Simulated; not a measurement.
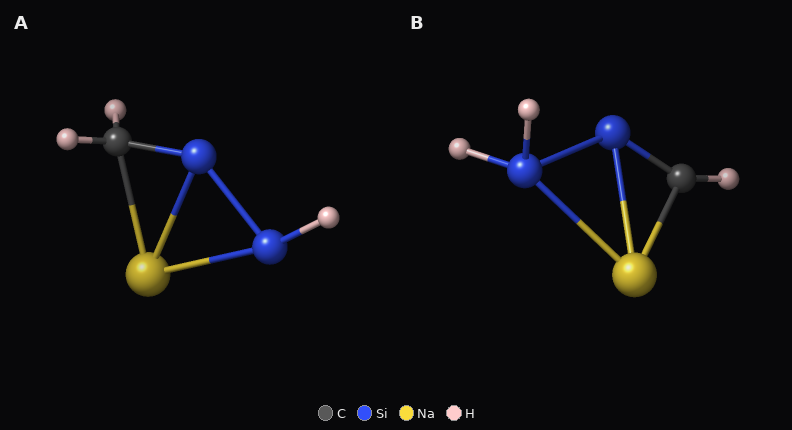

2 stationary structures of one formula. Geometries: PBE-D4/def2-SVP. Electronic energies: PBE-D4/def2-SVP, without zero-point energy. No frequency run is at hand to confirm each as a minimum. Each is one conformer, not always the lowest.

### Rank them by energy, lowest first.

A is lowest (Cs); B lies 0.551 eV above it (Cs).

Run times: of two timed runs behind this (inputs of 7 atoms), the shorter needed 13 s of wall time and the longer 16 s, on 2 threads of Arm Neoverse V2. The hosts were shared, so the times are rough. The program was a development build.
